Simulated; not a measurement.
System: C3H4N2O3S (SMILES O=S(=O)(O)c1c[nH]cn1).

```yaml
atoms:
  - { symbol: C, position_ang: [0.7071, -0.3642, -0.5594] }
  - { symbol: C, position_ang: [1.9717, -0.0173, -1.0115] }
  - { symbol: C, position_ang: [1.7190, 0.3761, 1.1638] }
  - { symbol: N, position_ang: [2.6068, 0.4536, 0.1148] }
  - { symbol: N, position_ang: [0.5557, -0.1208, 0.7802] }
  - { symbol: O, position_ang: [-1.0664, -2.3027, -0.8983] }
  - { symbol: O, position_ang: [-1.7670, 0.0749, -1.4033] }
  - { symbol: O, position_ang: [-0.1455, -1.0252, -2.9454] }
  - { symbol: S, position_ang: [-0.5817, -1.0754, -1.5470] }
  - { symbol: H, position_ang: [2.4334, -0.0679, -2.0014] }
  - { symbol: H, position_ang: [3.5681, 0.7967, 0.1585] }
  - { symbol: H, position_ang: [1.9805, 0.6979, 2.1800] }
  - { symbol: H, position_ang: [-2.1856, -0.0884, -0.5295] }
```

Geometry: PBE-D3(BJ)/def2-SVP.

All numbers below come from an electronic-structure code, isolated molecule in a Gaussian basis; Kohn-Sham density functional theory, functional PBE0.

### Predict the electron density and electron localisation function between the atoms.

C–N (1.32 Å): the density is about 2.5 e/Å³ at the midpoint; the ELF peaks at about 0.90 between the atoms: localised, covalent bonding.
C–C (1.39 Å): ρ at the midpoint is about 2.1 e/Å³; the ELF peaks at about 0.95 between the atoms, as expected for localised, covalent bonding.
S–O (1.47 Å): ρ at the midpoint is about 2.2 e/Å³; the ELF peaks at about 0.85 between the atoms (a polar covalent bond).
C–S (1.77 Å): ρ is about 1.5 e/Å³ halfway; the ELF peaks at about 0.95 between the atoms: a shared electron pair.

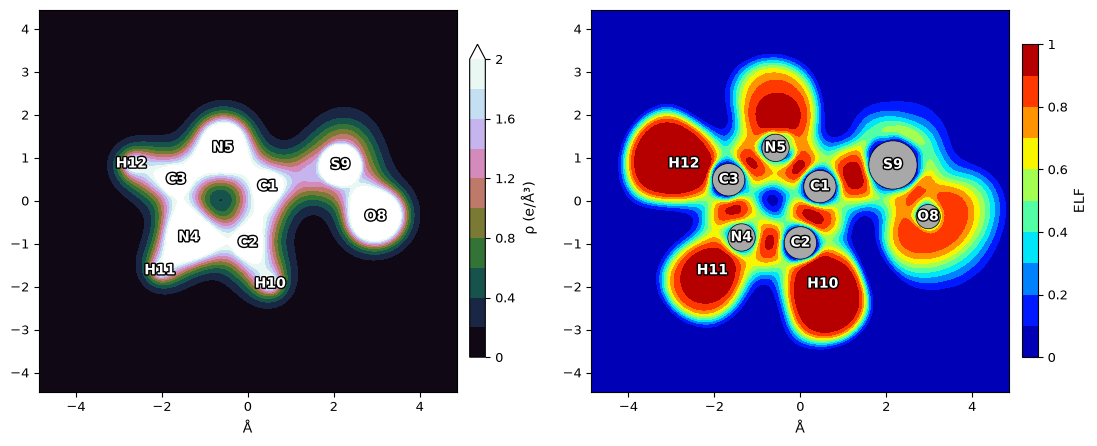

Computed electron density and electron localisation function on the plane of atoms N4, C2 and H10, in this order. Grey discs cover the atomic cores in the ELF map. 

Timing: the run behind this (13 atoms in its input) took 9.3 s on 4 threads of Arm Neoverse V1. Launch command: `dft run input.yaml --threads 4 --pin off --max-ram 7830MiB --events-out events.jsonl --progress --plain --runs-dir runs`. The host was shared, and the program was a development build.
